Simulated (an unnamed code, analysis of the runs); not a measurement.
# Scatterers in a linear Mg-H chain, part 4 of 4

Which defect blocks the current most, and in which spin?

unnamed code; DFT PBE, plane waves, PAW; relaxation of a chain's period (the session's first sound run).

So far, conductance of the junction (G₀): step 5 (transmission, spin collinear) 0.00977. Also absolute moment (μB): step 4 (relaxation of the scattering region) 4.46; step 5 4.46.

## Step 7: Transmission between the leads, spin none (continued)

Level of this step: DFT PBE, plane waves, PAW; transmission of a junction in a chain (unnamed code).

Table of open channels of the lead, one spin by energy, zero at the Fermi level:

```
energy (eV)  open channels of the lead, one spin
     -1.510                                    0
     -0.985                                    1
     -0.495                                    1
     -0.005                                    1
      0.485                                    1
      1.010                                    2
      1.500                                    2
```

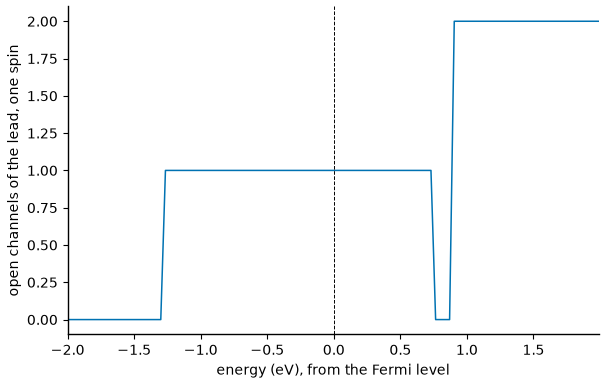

Open channels of the lead, one spin against energy.

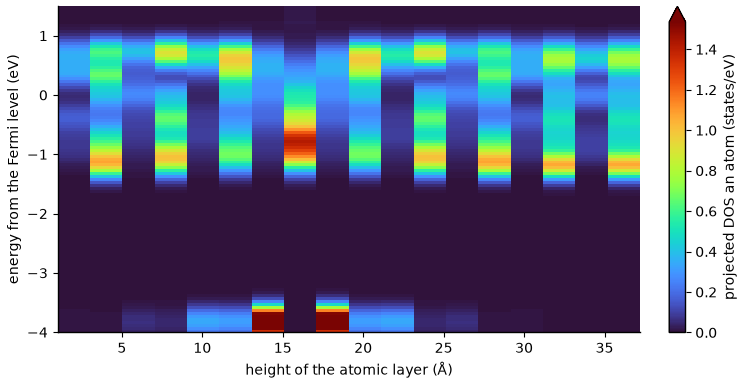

Projected DOS an atom over height of the atomic layer and energy from the Fermi level.  broadened by a Gaussian of 0.15 eV, since few k-points sample the long cell.

The conductance is 0.430 G₀, with 1 channel a spin open in the lead. The lead's Hamiltonian steps by 42.8 meV, which the program calls too much for a lead. The largest term of the program's error estimate is 20 %.

## Step 8: Conductance and thermopower from T(E)

This step: Landauer integrals over the computed T(E), interpolated linearly between its energies (analysis of the runs above).

This step gave:

```
conductance at 300 K, interpolated from T(E) : 0.4301 G₀
thermopower at 300 K                         : 16.93 μV/K
Lorenz number over L0                        : 0.9876
```

T(E) held rigid; rough near sharp steps of T(E). The conductance at 300 K by shift of the leads' level:

```
shift of the leads' level (eV)  conductance at 300 K (G₀)
                          -1.2                      0.244
                          -1.0                      0.771
                          -0.8                      0.990
                          -0.6                      0.922
                          -0.4                      0.788
                          -0.2                      0.624
                           0.0                      0.430
                           0.2                      0.236
                           0.4                     0.0706
                           0.6                     0.0189
                           0.8                     0.0385
                           1.0                     0.0342
                           1.2                      0.186
                           1.4                      0.284
                           1.6                      0.470
```

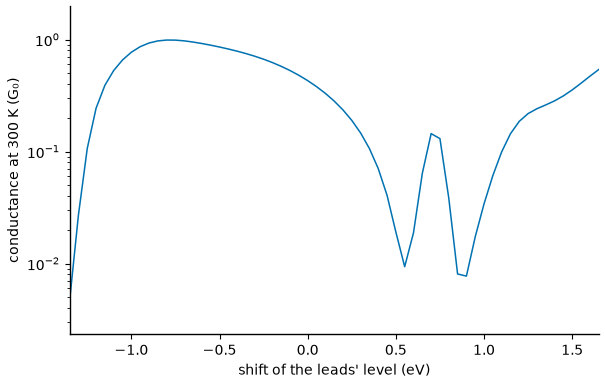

Conductance at 300 K against shift of the leads' level.

T(E) held rigid; rough near sharp steps of T(E). The thermopower at 300 K by shift of the leads' level:

```
shift of the leads' level (eV)  thermopower at 300 K (μV/K)
                         -1.25                         -152
                         -1.00                        -19.6
                         -0.75                         1.21
                         -0.50                         5.74
                         -0.25                         9.50
                          0.00                         16.9
                          0.25                         34.2
                          0.50                          119
                          0.75                         75.4
                          1.00                        -93.1
                          1.25                        -18.4
                          1.50                        -19.3
```

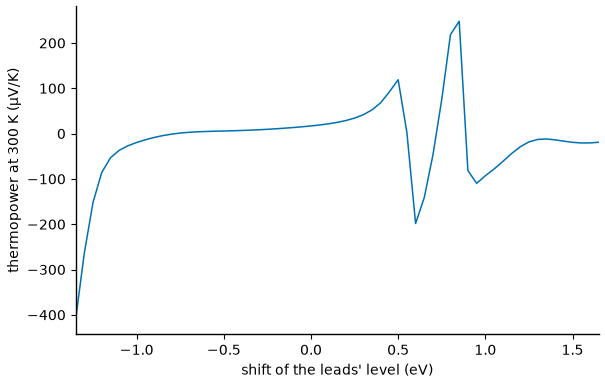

Thermopower at 300 K against shift of the leads' level.

The two levels move by half the bias each and T(E) is held rigid. The current from the zero-bias T(E) by bias:

```
bias (V)  current from the zero-bias T(E) (μA)
   0.000                                     0
   0.100                                  3.33
   0.200                                  6.67
   0.300                                 10.00
   0.400                                  13.3
   0.500                                  16.7
   0.600                                  20.0
   0.700                                  23.3
   0.800                                  26.6
   0.900                                  30.0
   1.000                                  33.3
   1.100                                  36.8
   1.200                                  40.3
   1.300                                  44.1
   1.400                                  48.2
   1.500                                  52.6
   1.600                                  56.8
   1.700                                  60.7
   1.800                                  64.4
   1.900                                  67.9
   2.000                                  71.2
```

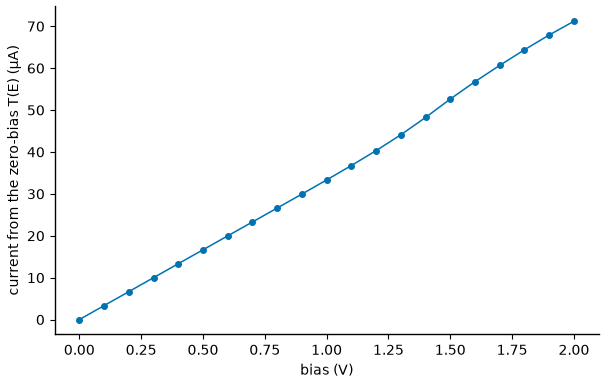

Current from the zero-bias T(E) against bias.

The thermopower is 16.9 μV/K. The Lorenz ratio is 0.99, where the Wiedemann-Franz law gives 1. Moving the level by up to 0.1 eV either way gives 13 to 22 μV/K.

## Step 9: Summary of results

```
conductance of the perfect wire                                                   : 1.000 G₀
conductance, two Mg replaced by Ir, 2 periods apart                               : 0.00977 G₀ (one error term of 162 %, so a rough value at best)
thermopower, two Mg replaced by Ir, 2 periods apart                               : -2.80 μV/K (rough, as the conductance is)
spin polarisation of T at the Fermi level, two Mg replaced by Ir, 2 periods apart : 94.8 %
conductance, one atom moved sideways, not relaxed                                 : 0.430 G₀
thermopower, one atom moved sideways, not relaxed                                 : 16.9 μV/K
```

In words: The lowest conductance comes with two Mg replaced by Ir, 2 periods apart (0.00977 G₀) and the highest with one atom moved sideways, not relaxed (0.430 G₀). With two Mg replaced by Ir, 2 periods apart, 1 % of the conductance of that run's own lead (1.000 G₀) is left, so it blocks most of the current. With one atom moved sideways, not relaxed, 43 % of the conductance of that run's own lead (1.000 G₀) is left. Transport is coherent and elastic here: the atoms are frozen, so scattering by vibrations plays no part. The free region is short: held atoms still bear up to 1.0 eV/Å after a relaxation, and in that cell it isn't centred on the defect. Spin-orbit coupling is left out, which matters for the bands of heavy atoms. No search over magnetic orders was made; another may lie lower. In 2 runs the program finds the step of the lead's Hamiltonian too large, so longer leads may change the transmission. One term of the program's error estimate for a conductance, of a junction or of the perfect wire, reaches 162 % in this session. A cell with an odd number of electrons ran without spin; a level of the scatterer near the Fermi level could split if spin were allowed.

Cost of the run (unnamed code, SCF, transmission and DOS, PBE, MgH, 18 atoms, k-mesh 1×1×4, cutoff 420 eV): 11 s of wall time on 4 threads of AMD EPYC 9R45 (Zen 5), shared host.

[Logs are printed without paths, hosts, clocks, repeated set-up lines and the standing remarks that a program may print on its own settings, such as how far it seeks lower states.]

[Hosts, paths, dates, database ids (printed as entryN), source tags and the programs' standing remarks are cut or masked in the printed files.]
